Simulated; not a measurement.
# Al$_{2}$Cl$_{2}$F$_{2}$H$_{2}$ (SMILES [Cl][AlH-]1[F+][AlH-]([Cl])[F+]1): what the fields show

Input

```
crystal:
  periodic: [false, false, false]
  atoms:
    - {symbol: Cl, position_ang: [0.366226, 2.258243, 1.760071]}
    - {symbol: Al, position_ang: [1.065313, 0.710961, 0.556989]}
    - {symbol: F, position_ang: [0.102717, 0.641829, -0.984324]}
    - {symbol: Al, position_ang: [-0.887782, -0.849321, -0.664148]}
    - {symbol: Cl, position_ang: [-2.857573, -0.317129, -0.255612]}
    - {symbol: F, position_ang: [0.097203, -0.797630, 0.863645]}
    - {symbol: H, position_ang: [2.568970, 0.384421, 0.307101]}
    - {symbol: H, position_ang: [-0.455084, -2.031366, -1.583711]}
basis:
  gaussian: {orbitals: def2-TZVPP}
hamiltonian: {xc: pbe0, dispersion: d4}
output: {orbitals: {seedname: orbitals}}
```

Run with:

```sh
dft run in.yaml --threads 4 --pin off --events-out ev --progress --plain --max-ram 10444MiB
```

Geometry: PBE0-D4/def2-TZVP.

These are results of an electronic-structure code, RKS PBE0-D4/def2-TZVPP, not measurements.

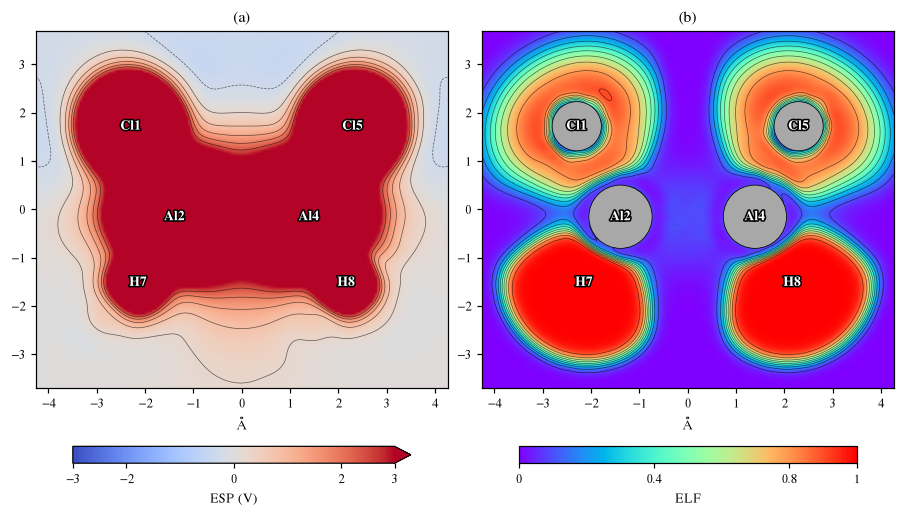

Figure 1. (a) molecular electrostatic potential; (b) ELF on the plane of atoms Cl1, Al2 and H7. Grey discs cover the atomic cores in the ELF map.

Interpret the plot.

Atoms in the plane: Cl, Al and H.
Al–Cl (2.08 Å): the ELF peaks at about 0.85 in the valence shell of Cl, 0.9 Å from its nucleus, and is about 0.80 at the midpoint.
Al–H (1.56 Å): the ELF climbs to about 1 towards the hydrogen.
The ELF also peaks beside Cl1 and Cl5, away from the bonds: lone-pair regions.
In this plane, outside the dense part of the molecule, the potential is most negative (−0.5 V) near Cl1 and Cl5.

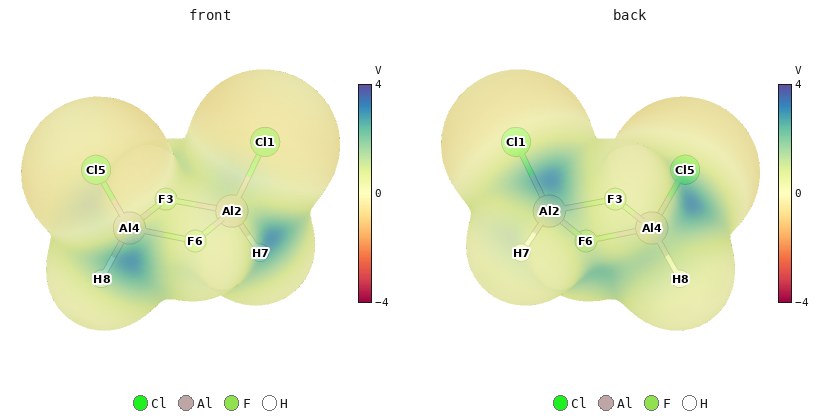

Figure 2. The molecular electrostatic potential painted on the density surface at 0.002 e/bohr³, seen from the front and from behind; the colour scale runs from red (negative) to blue (positive).

Which sites attract a positive test charge, and which a negative one?

A positive charge is drawn to the negative regions and a negative charge to the positive ones. The most negative region (about −0.4 V) lies over Cl1 and Cl5, the most positive (about +3.0 V) over Al2 and Al4.

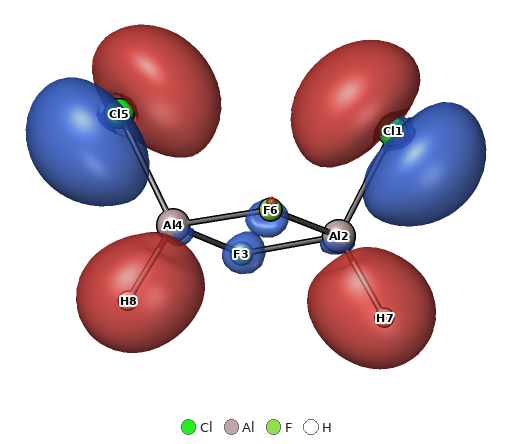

Figure 3. The HOMO−1 at ±0.08 Å⁻³ᐟ² (red and blue are the two phases), seen at a tilt.

Describe this orbital and give its energy.

By Hirshfeld shares it lies mainly on Cl1 (about 35 %), Cl5 (about 35 %), Al2 (about 10 %), Al4 (about 10 %), H7 (about 5 %) and H8 (about 5 %). Its energy is −9.49 eV.

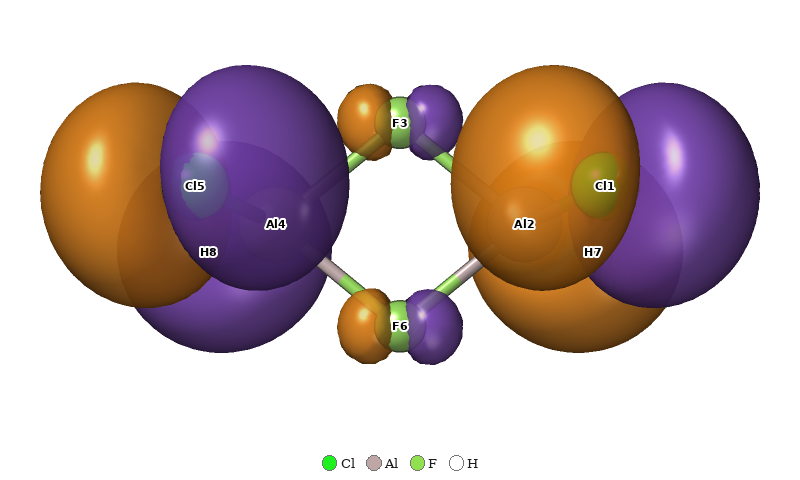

Figure 4. One frontier orbital at ±0.06 Å⁻³ᐟ² (orange and purple are the two phases), seen from one side.

Which orbital is it: HOMO or LUMO?

The HOMO, at −9.28 eV. Its weight (Hirshfeld) is mainly on Cl1 (about 35 %), Cl5 (about 35 %), H7 (about 10 %), H8 (about 10 %), Al2 (about 5 %) and Al4 (about 5 %).

Run time: a run of the PBE0-D4/def2-TZVPP single point behind this (8 atoms in its input) took 4.2 s of wall time on 4 threads of Arm Neoverse V2. The host was shared, so the time is rough. The program was a development build.
